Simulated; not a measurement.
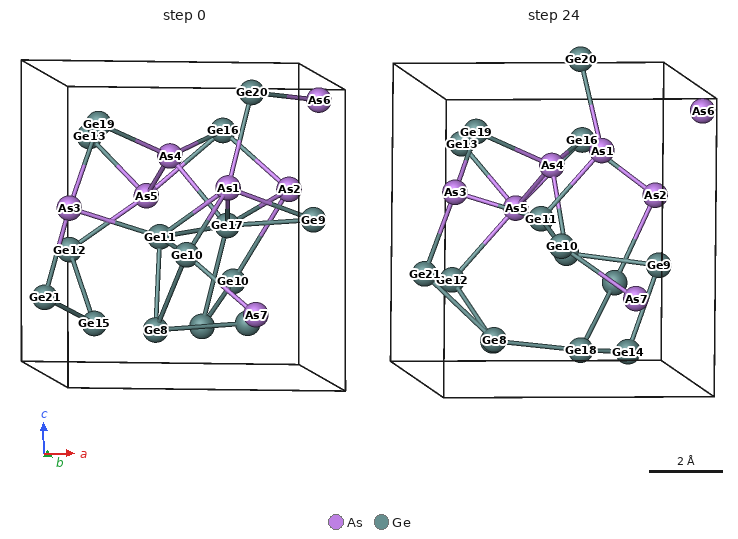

The structure of an amorphous cell of composition Ge2As (coarse preliminary run) before (left) and after (right) a relaxation, at one scale.

Style: ball-and-stick. Shown: the cell of the calculation, reduced to other axes, from a free direction. Lengths and directions refer to the drawn axes.

Case: the quenched liquid.

All numbers below come from DFT PBE, scalar-relativistic, plane waves, PAW.

Input file:
```yaml
crystal:
  lattice:
    - [8.298566, 0.11811, 0.032441]
    - [0.11811, 7.755249, -0.10543]
    - [0.032441, -0.10543, 7.834533]
  atoms:
    - { symbol: As, position: [0.602347206, 0.2914491587, 0.7800393591] }
    - { symbol: As, position: [0.6551197748, 0.1789510958, 0.1409734507] }
    - { symbol: As, position: [0.5258635631, 0.8568156551, 0.820610366] }
    - { symbol: As, position: [0.7388182077, 0.5643730977, 0.4008639475] }
    - { symbol: As, position: [0.629679417, 0.6955039379, 0.1255506566] }
    - { symbol: As, position: [0.926642291, 0.0206050182, 0.4411782563] }
    - { symbol: As, position: [0.1653294707, 0.1580203058, 0.9831749048] }
    - { symbol: Ge, position: [0.1315077916, 0.5600711006, 0.7394881066] }
    - { symbol: Ge, position: [0.5204079846, 0.0235240709, 0.5444706079] }
    - { symbol: Ge, position: [0.3597874266, 0.4045081691, 0.0004313386] }
    - { symbol: Ge, position: [0.4467754853, 0.5556335241, 0.6727096481] }
    - { symbol: Ge, position: [0.4387279839, 0.9561366618, 0.2286891079] }
    - { symbol: Ge, position: [0.8339506356, 0.9200722722, 0.0109435459] }
    - { symbol: Ge, position: [0.1746954418, 0.2612494681, 0.5415574915] }
    - { symbol: Ge, position: [0.1793793489, 0.836741476, 0.4067771755] }
    - { symbol: Ge, position: [0.8522662363, 0.425525548, 0.0910639734] }
    - { symbol: Ge, position: [0.5095832846, 0.3564852939, 0.4107378579] }
    - { symbol: Ge, position: [0.1861707182, 0.4722573174, 0.26565989] }
    - { symbol: Ge, position: [0.8213294303, 0.7787562255, 0.6567575499] }
    - { symbol: Ge, position: [0.9206030453, 0.207051164, 0.7748786493] }
    - { symbol: Ge, position: [0.236904365, 0.9618207995, 0.7263784401] }
  symmetry: { detect: false }
basis:
  ecutwfc: 420
kpoints:
  mp_grid: { grid: [2, 2, 2], shift: [0.5, 0.5, 0.5] }
hamiltonian:
  xc: pbe
scf:
  occupations: { method: gaussian, width: 0.1 }
  lower_state_search: "off"
output:
  forces: true
  stress: true
  eigenvalues: true
relax:
  adjacent_minimum: "off"
  f_tol: 0.04
  max_steps: 70
  cell: { stress_tol: 0.3 }
```

Launched with:
```bash
dft run input.yaml --threads 2 --pin off --max-ram 5120MiB --backend cpu --events-out ev --progress --plain --runs-dir out
```

Summarise the run.

The run was cut off at its time limit before the program reported convergence, but its last step already meets the force threshold: the largest component is 0.036 eV/Å against 0.04 eV/Å. The pressure is within 0.02 GPa of its target. Ge20 moves most relative to the cell: 1.47 Å roughly along [−1 0 1]. By element the largest moves are Ge 1.47 Å, As 1.08 Å. The volume changes by −0.3 %, with a 7.757 → 7.539 Å (−2.8 %), b 7.835 → 8.161 Å (+4.2 %), c 8.299 → 8.187 Å (−1.4 %), α 90.5° → 94.0°, β 91.7° → 89.8°, γ 91.5° → 89.7°. Near-neighbour distances that change, for instance: As3–Ge9 2.550 → 4.110 Å, As2–Ge17 2.744 → 4.249 Å, As6–Ge20 2.953 → 4.446 Å, Ge8–Ge10 3.047 → 4.519 Å. New near contacts form: As6–Ge13 (3.54 → 2.55 Å), Ge15–Ge18 (3.01 → 2.50 Å), Ge8–Ge15 (3.45 → 2.54 Å), Ge8–Ge20 (3.31 → 2.63 Å). Near contacts open: As1–Ge9 (2.84 → 4.02 Å), As2–Ge17 (2.74 → 4.25 Å), Ge14–Ge21 (2.81 → 3.71 Å), Ge15–Ge21 (2.71 → 3.71 Å). Bond angles that change, for instance: As6–Ge14–Ge20 61.8° → 120.0°, As3–Ge21–Ge9 55.9° → 109.1°, Ge12–Ge9–Ge17 78.9° → 125.5°. Over 22 accepted moves (24 points after the start) the energy falls by 176 meV per atom. The largest force component goes from 0.83 to 0.036 eV/Å. Pressure: −1.60 GPa at the start and −0.02 GPa at the end. The line search rejected the trial steps at points 18, 23 of the run, counted from 0.

Limits of the set-up: the periodic images lie only 7.8 Å apart, so the values are limited by the cell's size.

Timing: the PBE cell relaxation behind this (21 atoms in its input) was stopped at its time limit after 9.6 min of wall time on 2 threads of Intel Xeon Platinum 8259CL (Skylake/Cascade Lake), with a peak memory of 1.4 GiB. The host was shared, so the time is rough. The program was a development build.
